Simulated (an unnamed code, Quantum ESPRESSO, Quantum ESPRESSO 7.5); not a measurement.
# Thickness dependence of honeycomb SiGe

Aim: screening, gap and ionisation potential of honeycomb SiGe against the number of layers.

Method: plane-wave DFT, PBE, GBRV ultrasoft pseudopotentials (geometry by the unnamed code with PAW datasets; geometry under PBE and PBE-D3(BJ)), in Quantum ESPRESSO 7.5.

## Step 1: Set-up

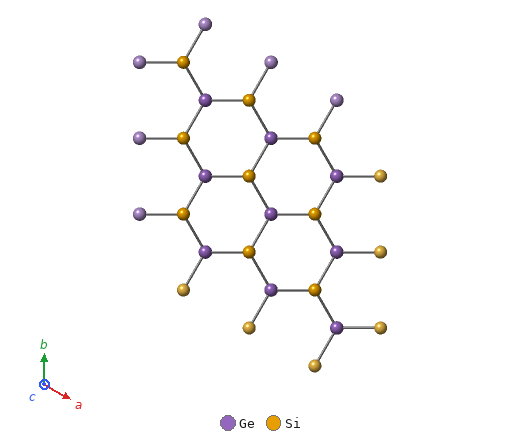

Start, viewed from above; germanium purple, silicon orange. 3×3×1 cells are drawn. Some periodic images of atoms are drawn too.

The cell holds 2 atoms: 1 Ge and 1 Si. Cell: a = 3.950 Å, b = 3.950 Å, c = 17.580 Å, α = 90.0°, β = 90.0°, γ = 120.0°. It derives from SiGe. Vacuum lies along c.

This sheet is a model structure: its symmetry is held, and its stability is not tested here.

## Step 2: Geometry from the unnamed code, 1 layer

A relaxation in the unnamed code fixes the structure of this slab for the runs on it.

File input.yaml:

```yaml
crystal:
  lattice:
    - [3.95, 0.0, 0.0]
    - [-1.975, 3.4208003449, 0.0]
    - [0.0, 0.0, 17.58]
  atoms:
    - { symbol: Ge, position: [0.6666666667, 0.3333333333, 0.4835039818] }
    - { symbol: Si, position: [0.3333333333, 0.6666666667, 0.5164960182] }
kpoints:
  mp_grid: { grid: [6, 6, 1] }
hamiltonian:
  xc: pbe
scf:
  occupations: { method: fermi_dirac, width: 0.05 }
  convergence: { dr2_threshold: 1.0e-08 }
efield:
  axis: 3
  dipole_correction: true
  ramp_position: 0.97
  ramp_width: 0.04
relax:
  f_tol: 0.01
  cell: { fix: [c, alpha, beta] }
output:
  write_potential: true
  write_density: true
  volumetric_format: npy
```

Started as:

```bash
$ dft run input.yaml --threads 2 --pin off --max-ram 4096MiB --backend cpu --events-out ev --progress --plain --runs-dir out
```

Numbers of over 12 decimals in the logs are rounded to 6 here.

Output:

```text
Warning: relax.cell: scf.convergence.dr2_threshold = 1e-8 eV is looser than the 2e-10 eV advised for a relaxation that steers and ends on the stress (1e-10 eV for each atom of the cell: 2). What an SCF threshold leaves in a stress goes as its square root, and in the free energy as the threshold itself, and one threshold admits the most on a small cell: [figures from the program's tests cut] Set scf.convergence.dr2_threshold to 2e-10 eV or tighter. The threshold is an SCF's pass mark: one that does not reach it within its budget of iterations ends unconverged, or closes short of it on a stop that the run arms, and scf.convergence.dr2_threshold's page says what that costs each kind of run
Engine: dft, aarch64-unknown-linux-gnu
Pseudopotentials: kind: paw
Pseudopotential: Ge, paw, valence charge 14, recommended cutoff 420 eV (normal), Ge.paw
Pseudopotential: Si, paw, valence charge 4, recommended cutoff 420 eV (normal), Si.paw
Functional definition: PBE
  parameter kappa = 0.804
  parameter beta = 0.066725
  exchange = pbe_x(kappa = kappa, mu = beta*pi^2/3)
  correlation = pbe_c(beta = beta)
Crystal: 2 atoms, lattice volume = 237.544 Å³
Basis set: ecut = 420 eV, 4715 PW (Γ), exchange–correlation on 54×54×240 points (8 copies of the dense FFT grid, shifted against one another)
Bands: 13, of which v1, the nominal top of the filled ones, is band 9 counted from 1 (8 counted from 0)
Symmetry: 6 space group operations
Space group: P3m1 (ITA 156), of the structure as read, at distance tolerance 6.2e-5 Å
k-points: 7 of 36 (time reversal used)
Non-local potential: Ge, projectors of the file, l = 0: 2, l = 1: 2, l = 2: 3, l = 3: 1
Non-local potential: Si, projectors of the file, l = 0: 2, l = 1: 2, l = 2: 2
PAW form: soft (Blöchl's): semilocal exchange-correlation on the pseudo side does not see the compensation charge
PAW one-centre angular grid: Ge, 590 points (default); XC on 64 Gauss nodes
PAW one-centre angular grid: Si, 110 points (default); XC on 64 Gauss nodes
Initial density: superposition of atomic densities (neutral atoms: chi_scale 0, normalization atom), corrected by the library's trained network
Initial wavefunctions: pseudopotential atomic-orbital guess
Functional: x = pbe(κ = 0.804, μ = 0.219515), c = pbe(β = 0.066725)
SCF iter   1: F=—  HF=-4929.589822 eV  |F-HF|=—  |Δ(HF+E_count)|=         —  Δρ=7.54e-4  dr2=2.50e-3  ethr=1.77e-3  p=-0.016 e·Å  D=-1.26e-2 V/Å  ΔV_dip=0.22 eV  dr2_dipole=2.17e-4  V_vac-E_F(+/−)=4.68/4.46 eV  ⟨swp⟩=6.9  Hψ=605  notcnv=0
efield: sawtooth ramp at fractional position 0.9700 (set: `efield.ramp_position`, or a place that a band, a saddle search or an elastic batch's reference lends), width 0.0400; the density the first Hamiltonian is built on has a dipole p = -0.016 e·Å; the dipole correction subtracts the counter field D = -1.26e-2 V/Å, which shifts the + side's vacuum level by +0.22 eV against the − side's; the planar-averaged density in the ramp window peaks in size at 1.1e-5 e/Å³
preconditioner: auto → LDOS  [metal: Δε(μ)=0.004 eV  Ē_g=8.436 eV  σ=0.050 eV  W_gap=0.02  n_scr=8 (ndim 8)  ℏωp=6.8 eV  f_vac=0.725  D(μ)=1.11/eV (n_scr^D=4)  β→1.0]
SCF iter   2: F=—  HF=-4929.591325 eV  |F-HF|=—  |Δ(HF+E_count)|=   1.50e-3  Δρ=4.26e-4  dr2=2.76e-4  ethr=1.39e-5  p=-0.009 e·Å  D=-6.69e-3 V/Å  ΔV_dip=0.12 eV  dr2_dipole=1.59e-6  V_vac-E_F(+/−)=4.59/4.47 eV  ⟨swp⟩=2.1  Hψ=236  notcnv=0
SCF iter   3: F=—  HF=-4929.591373 eV  |F-HF|=—  |Δ(HF+E_count)|=   4.86e-5  Δρ=2.14e-4  dr2=9.84e-5  ethr=1.53e-6  p=-0.009 e·Å  D=-6.59e-3 V/Å  ΔV_dip=0.12 eV  dr2_dipole=6.49e-6  V_vac-E_F(+/−)=4.59/4.48 eV  ⟨swp⟩=2.0  Hψ=171  notcnv=0
SCF iter   4: F=—  HF=-4929.591293 eV  |F-HF|=—  |Δ(HF+E_count)|=   7.97e-5  Δρ=8.29e-5  dr2=1.91e-5  ethr=5.47e-7  p=-0.008 e·Å  D=-6.35e-3 V/Å  ΔV_dip=0.11 eV  dr2_dipole=1.86e-6  V_vac-E_F(+/−)=4.59/4.48 eV  ⟨swp⟩=2.0  Hψ=149  notcnv=0
SCF iter   5: F=—  HF=-4929.591291 eV  |F-HF|=—  |Δ(HF+E_count)|=   2.63e-6  Δρ=2.68e-5  dr2=1.17e-6  ethr=1.06e-7  p=-0.008 e·Å  D=-6.10e-3 V/Å  ΔV_dip=0.11 eV  dr2_dipole=3.45e-8  V_vac-E_F(+/−)=4.59/4.48 eV  ⟨swp⟩=2.0  Hψ=155  notcnv=0
SCF iter   6: F=—  HF=-4929.591296 eV  |F-HF|=—  |Δ(HF+E_count)|=   5.25e-6  Δρ=5.08e-6  dr2=9.26e-8  ethr=6.50e-9  p=-0.008 e·Å  D=-6.03e-3 V/Å  ΔV_dip=0.11 eV  dr2_dipole=5.12e-9  V_vac-E_F(+/−)=4.59/4.48 eV  ⟨swp⟩=2.0  Hψ=155  notcnv=0
SCF iter   7: F=-4929.591296 eV  HF=-4929.591296 eV  |F-HF|=4.60e-9  |Δ(HF+E_count)|=   7.59e-8  Δρ=1.25e-6  dr2=4.43e-9  ethr=5.56e-11  p=-0.008 e·Å  D=-6.00e-3 V/Å  ΔV_dip=0.11 eV  dr2_dipole=6.21e-11  V_vac-E_F(+/−)=4.59/4.48 eV  ⟨swp⟩=7.1  Hψ=585  notcnv=0
SCF 1 converged in 7 iterations: F = -4929.591296 eV  dr2 = 4.43e-9
  greatest PAW one-centre occupation: 0.998 electrons in one spin orbital (limit 2), on the Ge atom at site 0 (counted from 0), in its partial waves of l = 2
relax step   1: F+E_penalty+E_count = -4929.59129614 eV  Δ(F+E_penalty+E_count) = +0.000e0 eV  max|allowed force component| = 1.294e-2 eV/Å  Δτ_max = 0.0000 Å  P = -0.067 GPa  Ω = 237.544 Å³  fix = [c, alpha, beta]  reactions: c -0.005 GPa  (7 SCF iters, accepted)
Crystal: 2 atoms, lattice volume = 236.908 Å³
Basis set: ecut = 420 eV, 4679 PW (Γ), exchange–correlation on 54×54×240 points (8 copies of the dense FFT grid, shifted against one another)
Initial density: handed on by an earlier stage of this run
Initial wavefunctions: those handed on with the density
iter 1 solved again at ethr=2.19e-7 eV; its pass at ethr=3.10e-3 eV (dr2=3.95e-5 eV) is discarded
SCF iter   1: F=—  HF=-4929.591568 eV  |F-HF|=—  |Δ(HF+E_count)|=         —  Δρ=8.91e-5  dr2=4.18e-5  ethr=2.19e-7  p=-0.008 e·Å  D=-6.00e-3 V/Å  ΔV_dip=0.11 eV  dr2_dipole=1.63e-7  V_vac-E_F(+/−)=4.59/4.49 eV  ⟨swp⟩=2.1  Hψ=618  notcnv=0
efield: sawtooth ramp at fractional position 0.9700 (set: `efield.ramp_position`, or a place that a band, a saddle search or an elastic batch's reference lends), width 0.0400; the density the first Hamiltonian is built on has a dipole p = -0.008 e·Å; the dipole correction subtracts the counter field D = -6.00e-3 V/Å, which shifts the + side's vacuum level by +0.11 eV against the − side's; the planar-averaged density in the ramp window peaks in size at 9.6e-6 e/Å³
preconditioner: auto → LDOS  [metal: Δε(μ)=0.004 eV  Ē_g=8.456 eV  σ=0.050 eV  W_gap=0.02  n_scr=8 (ndim 8)  ℏωp=6.8 eV  f_vac=0.718  D(μ)=1.11/eV (n_scr^D=4)  β→1.0]
[...]
Crystal: 2 atoms, lattice volume = 236.583 Å³
Basis set: ecut = 420 eV, 4655 PW (Γ), exchange–correlation on 54×54×240 points (8 copies of the dense FFT grid, shifted against one another)
iter 1 solved again at ethr=4.14e-8 eV; its pass at ethr=3.10e-3 eV (dr2=7.45e-6 eV) is discarded
SCF iter   1: F=—  HF=-4929.591614 eV  |F-HF|=—  |Δ(HF+E_count)|=         —  Δρ=5.09e-5  dr2=8.11e-6  ethr=4.14e-8  p=-0.008 e·Å  D=-5.94e-3 V/Å  ΔV_dip=0.10 eV  dr2_dipole=1.06e-8  V_vac-E_F(+/−)=4.59/4.48 eV  ⟨swp⟩=2.7  Hψ=626  notcnv=0
efield: sawtooth ramp at fractional position 0.9700 (set: `efield.ramp_position`, or a place that a band, a saddle search or an elastic batch's reference lends), width 0.0400; the density the first Hamiltonian is built on has a dipole p = -0.008 e·Å; the dipole correction subtracts the counter field D = -5.94e-3 V/Å, which shifts the + side's vacuum level by +0.10 eV against the − side's; the planar-averaged density in the ramp window peaks in size at 9.6e-6 e/Å³
preconditioner: auto → LDOS  [metal: Δε(μ)=0.004 eV  Ē_g=8.463 eV  σ=0.050 eV  W_gap=0.02  n_scr=8 (ndim 8)  ℏωp=6.8 eV  f_vac=0.718  D(μ)=1.11/eV (n_scr^D=4)  β→1.0]
SCF iter   2: F=—  HF=-4929.591618 eV  |F-HF|=—  |Δ(HF+E_count)|=   4.15e-6  Δρ=2.16e-5  dr2=1.41e-6  ethr=4.14e-8  p=-0.008 e·Å  D=-5.92e-3 V/Å  ΔV_dip=0.10 eV  dr2_dipole=1.34e-8  V_vac-E_F(+/−)=4.58/4.48 eV  ⟨swp⟩=3.0  Hψ=155  notcnv=0
SCF iter   3: F=—  HF=-4929.591618 eV  |F-HF|=—  |Δ(HF+E_count)|=   2.24e-7  Δρ=3.32e-6  dr2=4.63e-8  ethr=7.83e-9  p=-0.008 e·Å  D=-5.91e-3 V/Å  ΔV_dip=0.10 eV  dr2_dipole=3.32e-12  V_vac-E_F(+/−)=4.58/4.48 eV  ⟨swp⟩=3.0  Hψ=155  notcnv=0
SCF iter   4: F=-4929.591618 eV  HF=-4929.591618 eV  |F-HF|=5.15e-9  |Δ(HF+E_count)|=   4.56e-8  Δρ=9.36e-7  dr2=4.80e-9  ethr=5.56e-11  p=-0.008 e·Å  D=-5.91e-3 V/Å  ΔV_dip=0.10 eV  dr2_dipole=6.82e-11  V_vac-E_F(+/−)=4.58/4.48 eV  ⟨swp⟩=9.0  Hψ=514  notcnv=0
SCF 3 converged in 4 iterations: F = -4929.591618 eV  dr2 = 4.80e-9
relax step   3: F+E_penalty+E_count = -4929.59161826 eV  Δ(F+E_penalty+E_count) = -6.036e-5 eV  max|allowed force component| = 2.449e-3 eV/Å  Δτ_max = 0.0010 Å  P = -0.001 GPa  Ω = 236.583 Å³  energy of the carried Pulay correction = +2.593e-5 eV  fix = [c, alpha, beta]  reactions: c -0.001 GPa  (4 SCF iters, accepted)
Initial wavefunctions: pseudopotential atomic-orbital guess (no wavefunctions were taken with the density)
iter 1 solved again at ethr=6.18e-7 eV; its pass at ethr=3.10e-3 eV (dr2=1.11e-4 eV) is discarded
SCF iter   1: F=—  HF=-4929.591586 eV  |F-HF|=—  |Δ(HF+E_count)|=         —  Δρ=1.88e-6  dr2=7.49e-9  ethr=6.18e-7  p=-0.008 e·Å  D=-5.91e-3 V/Å  ΔV_dip=0.10 eV  dr2_dipole=2.25e-11  V_vac-E_F(+/−)=4.58/4.48 eV  ⟨swp⟩=3.6  Hψ=885  notcnv=0
efield: sawtooth ramp at fractional position 0.9700 (set: `efield.ramp_position`, or a place that a band, a saddle search or an elastic batch's reference lends), width 0.0400; the density the first Hamiltonian is built on has a dipole p = -0.008 e·Å; the dipole correction subtracts the counter field D = -5.91e-3 V/Å, which shifts the + side's vacuum level by +0.10 eV against the − side's; the planar-averaged density in the ramp window peaks in size at 9.6e-6 e/Å³
eigensolver tolerance schedule: the retry pair's looser diagonalisation over-reported the residual by 14835.89 of it (diagonalisation noise at an unbounded share of the residual, at the tolerance the schedule requests for it); recorded, not acted on — ethr = c·dr2/N_el stays at c = 1.0e-1
preconditioner: auto → LDOS  [metal: Δε(μ)=0.004 eV  Ē_g=8.462 eV  σ=0.050 eV  W_gap=0.02  n_scr=8 (ndim 8)  ℏωp=6.8 eV  f_vac=0.719  D(μ)=1.11/eV (n_scr^D=4)  β→1.0]
SCF iter   2: F=—  HF=-4929.591596 eV  |F-HF|=—  |Δ(HF+E_count)|=   9.44e-6  Δρ=1.50e-6  dr2=6.64e-9  ethr=4.16e-11  p=-0.008 e·Å  D=-5.91e-3 V/Å  ΔV_dip=0.10 eV  dr2_dipole=8.72e-15  V_vac-E_F(+/−)=4.58/4.48 eV  ⟨swp⟩=13.6  Hψ=761  notcnv=0
SCF iter   3: F=-4929.591596 eV  HF=-4929.591596 eV  |F-HF|=8.33e-10  |Δ(HF+E_count)|=  6.48e-10  Δρ=4.17e-7  dr2=3.91e-10  ethr=3.69e-11  p=-0.008 e·Å  D=-5.91e-3 V/Å  ΔV_dip=0.10 eV  dr2_dipole=1.19e-12  V_vac-E_F(+/−)=4.58/4.48 eV  ⟨swp⟩=6.1  Hψ=555  notcnv=0
SCF 4 converged in 3 iterations: F = -4929.591596 eV  dr2 = 3.91e-10
relax step   4: F+E_penalty+E_count = -4929.59159585 eV  Δ(F+E_penalty+E_count) = +2.241e-5 eV  max|allowed force component| = 2.453e-3 eV/Å  Δτ_max = 0.0000 Å  P = -0.001 GPa  Ω = 236.583 Å³  fix = [c, alpha, beta]  reactions: c -0.001 GPa  stress off target by 8.73e-4 GPa on what of the cell is left free  SCF on the basis re-selected at this cell (its energy is not comparable with the rows above)  (3 SCF iters)
basis re-selected at this cell: Δ(F+E_penalty+E_count) = +2.241e-5 eV, ΔP = -0.000 GPa vs the last step (what re-selecting the basis moved, of the pressure what is left beyond the Pulay correction that the steps carried, after the strain that the cell walked since its last selection, with what the two solves' SCF thresholds leave and, on support functions, any second-order correction that the steps lacked; it is no m [...]
SCF converged after 3 iterations
Free energy (F): -4929.591596 eV
Harris-Foulkes:  -4929.591596 eV  (|F-HF|=8.33e-10)
Internal energy: -4929.583897 eV  (E = F + TS)
E sigma→0 (E₀):  -4929.587746 eV
Entropy (-TS):   -0.007699 eV (-3.850 meV/atom)
Fermi energy:    -2.367424 eV
Dipole field:    D = -0.005908 V/Å  (p = -0.007724 e·Å, saw-weighted, corrected)
Work function:   Φ+ = 4.5835 eV   Φ− = 4.4797 eV
Levels:          The Fermi level and band energies are counted from a zero that moves with the ramp; work functions are not
--- Per-component energies (eV) ---
  E_band       = -325.656652
  E_kinetic    = 148.823850
  E_local      = -7631.538531  (includes V_loc(G=0)·N_el)
  E_nonlocal   = 444.022979
  E_hartree    = 3567.936192
  E_xc         = -128.962374
  E_vxc        = -108.786114  (∫ρ·V_xc dr)
  E_paw        = -2531.739067  (= ΣΔE_a)
  E_vpaw       = -314.053297  (= ΣTr[D̂ρ^β])
  E_aug_tail   = 0.000334  (compensation charges beyond the density's cutoff)
  E_efield     = 0.000023  (sawtooth field / dipole correction)
  E_vefield    = 0.001610  (∫n·V_field dr)
  E_ewald      = 1201.872696
  E_smearing   = -0.007699  (= −TS)
  E_closure    = -0.000000  (closes the sum)
  Σ components = -4929.591596   (vs F -4929.591596, Δ=0.00e0)
--- Forces (eV/Å), atoms counted from 1 ---
  atom   1  Ge     0.00000000     0.00000000     0.00245210
  atom   2  Si     0.00000000    -0.00000000    -0.00245340
  max |Σ_I F_I| component: 1.30e-6 eV/Å
--- Stress (GPa, compression-positive) ---
       -0.000873       0.000000      -0.000000
        0.000000      -0.000873      -0.000000
       -0.000000      -0.000000      -0.000929
  P = ⅓ Tr σ = -0.0009 GPa (-0.009 kbar)
--- Band table (eV; the first three rows and the last of 7) ---
  k-point 0: bands = [... 5 lower, -13.6189, -5.6212, -3.2084, -3.2084, -1.2510, 0.0649, 1.1000, 1.1000]
  k-point 1: bands = [... 5 lower, -13.3081, -5.9077, -4.7611, -3.7182, -0.2693, 0.1909, 1.6974, 2.1741]
  k-point 2: bands = [... 5 lower, -12.4222, -8.1413, -4.4229, -4.2291, -0.9995, -0.3154, 2.2263, 3.3399]
  k-point 6: bands = [... 5 lower, -10.8676, -9.9692, -6.4973, -2.3696, -2.3653, 1.8647, 3.6649, 4.1206]
--- Relaxed structure (3 steps of the walk, 3 accepted, 1 SCFs on fresh bases) ---
  F+E_penalty+E_count = -4929.59159585 eV   max|allowed force component| = 2.453e-3 eV/Å   (the final SCF, on the basis selected at the relaxed cell)
  cell:  # Å, volume = 236.5834 Å³
    - [3.942007, 0, 0]
    - [-1.971003, 3.413878, 0]
    - [0, 0, 17.58]
  atoms:
    - { symbol: Ge, position: [0.666667, 0.333333, 0.483507] }
    - { symbol: Si, position: [0.333333, 0.666667, 0.516493] }
```

Run time: 4.8 s. Hardware: 2 threads of Arm Neoverse V1, shared host; peak memory 0.4 GiB.

Step by step:

```csv
step,energy less that of the first step (eV),largest force component (eV/Å),pressure (GPa),volume (Å³)
1,0.0000,0.0129,-0.07,237.54
2,-0.0003,0.0114,-0.03,236.91
3,-0.0003,0.0024,0.00,236.58
4*,-0.0003,0.0025,0.00,236.58
```

Relaxation steps marked * repeat the geometry before them on a plane-wave basis chosen anew for their cell, so energy and pressure can jump there.

Forces are held to the 6 operations that the run works with; a distortion that breaks them can't arise in this run.

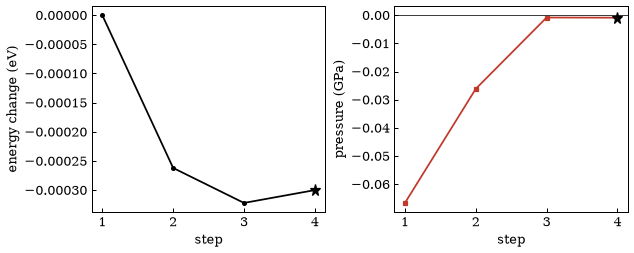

Energy and pressure along the relaxation. Stars mark steps on a basis chosen anew.

```csv
cell as run,before,after,change
a (Å),3.950,3.942,-0.2 %
b (Å),3.950,3.942,-0.2 %
```

Final coordinates:

```
Ge Si
1.0
     3.94201    0.00000    0.00000
    -1.97100    3.41388    0.00000
     0.00000    0.00000   17.58000
Ge Si
1 1
Direct
  0.66667 0.33333 0.48351
  0.33333 0.66667 0.51649
```

This step gave:

* free energy: -4929.5916 eV
* energy at zero smearing: -4929.5877 eV
* smearing term TS: 0.007699 eV
* Fermi energy: -2.367 eV
* gap by band count: 0.004329 eV
* symmetry operations: 6
* work function of the upper face: 4.584 eV
* work function of the lower face: 4.480 eV
* dipole along the normal: -0.007724 e·Å

(Continued in part 2 of 8.)

[Logs are printed without paths, hosts, clocks, repeated set-up lines and the standing remarks that a program may print on its own settings, such as how far it seeks lower states.]

[Hosts, paths, dates, database ids (printed as entryN), source tags and the programs' standing remarks are cut or masked in the printed files.]

[Maps of the electrostatic potential energy from the unnamed code leave out the sawtooth potential of an applied field or a dipole correction, so their vacuum need not be flat; planar profiles and work functions include it.]
